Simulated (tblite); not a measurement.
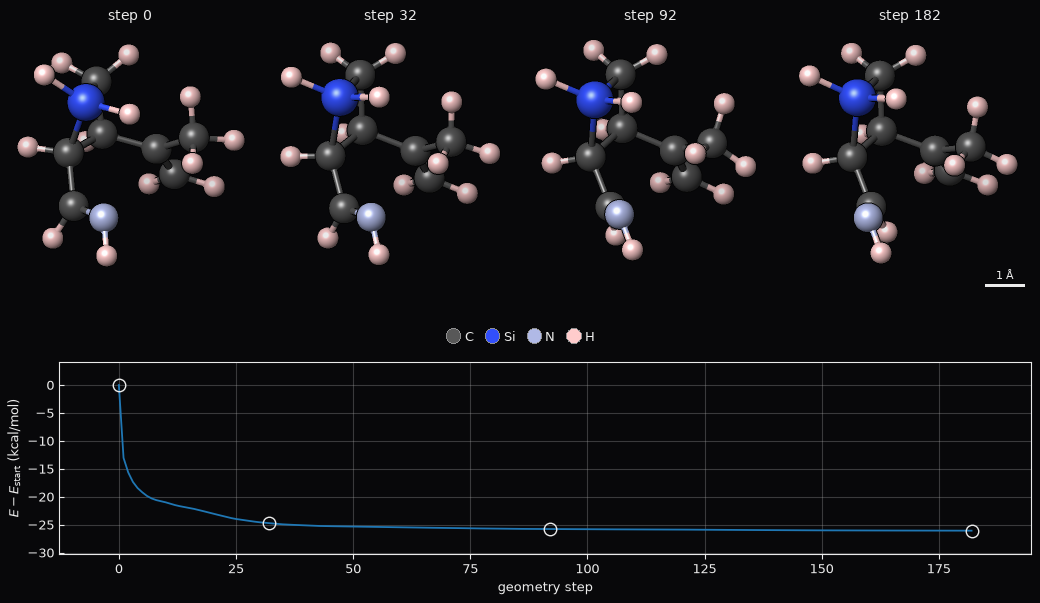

Frames of a relaxation of C$_{7}$H$_{13}$NSi, marked on the history of the run. Style: ball-and-stick. Shown from a free direction.

All numbers below come from GFN2-xTB geometry optimisation, gas phase (tblite). 

> Describe the path.

After 182 geometry steps the energy has fallen by 26.1 kcal/mol. An H atom moves most after the best rigid fit: 1.45 Å. By element the largest moves are H 1.45 Å, N 0.55 Å, C 0.48 Å, Si 0.26 Å. Some distances before and after: C–Si 1.830 → 1.918 Å, C–C 1.477 → 1.556 Å, C–N 1.299 → 1.257 Å, C–H 1.128 → 1.087 Å. Among the angles between lasting bonds that change: N–C–H 115.5° → 124.5°, C–C–C 89.5° → 98.0°, C–C–H 123.0° → 115.4°. Among other motions, torsion angles change about C–C by about 55°, C–C by about 20°. From step 0 to 32: an H atom moves most (0.57 Å), energy −24.7 kcal/mol. From step 32 to 92: an H atom moves most (0.74 Å), energy −1.08 kcal/mol. From step 92 to 182: H atoms move most (0.33 Å), energy −0.28 kcal/mol.

Timing: the GFN2-xTB geometry optimisation behind this (22 atoms in its input) took 5.1 s on one thread of Intel Xeon at 2.5 GHz, with a peak memory of 0.18 GiB. The host was shared with other jobs.
